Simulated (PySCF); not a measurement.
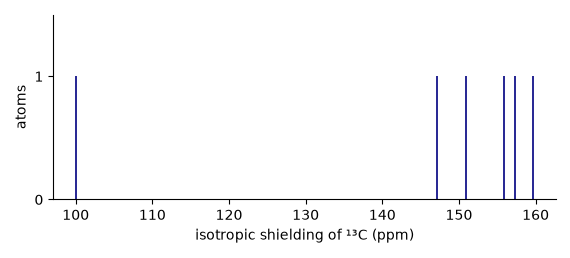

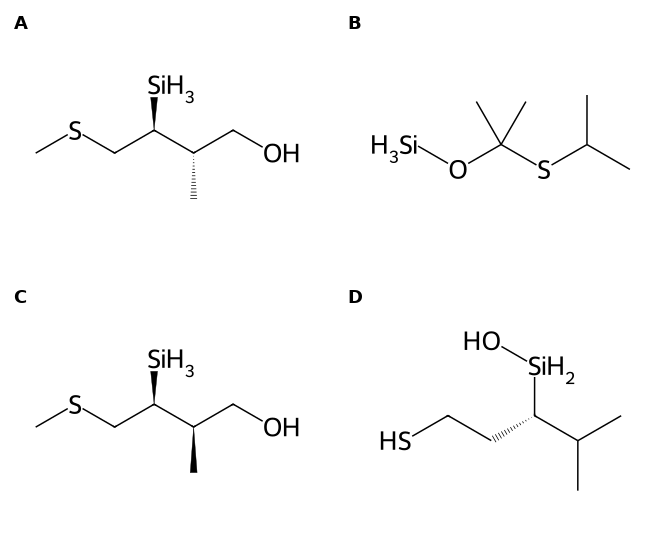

The sticks are computed shieldings of one of the molecules, for one fixed geometry (GFN2-xTB) with near-equal lines merged to their mean. Low shielding means a high chemical shift. Method: GIAO PBE0/pcSseg-1 NMR shielding, non-relativistic, gas phase (PySCF 2.14.0).

Which molecule gives this pattern?

Answer. B, `CC(C)SC(C)(C)O[SiH3]`. Its 6 C atoms give lines at 100.0, 147.1, 150.9, 155.9, 157.4, 159.7 ppm.

The geometry is semi-empirical. Around Si such bond lengths and angles can be off by a tenth of an ångström or more and by several degrees, and values that hang on the shape move with them.

Cost: 4 timed runs behind this (PBE0/pcSseg-1 NMR shielding; inputs of 25 atoms) took 64 to 65 s of wall time each, on one thread of Arm Neoverse V1. The hosts were shared with other jobs.
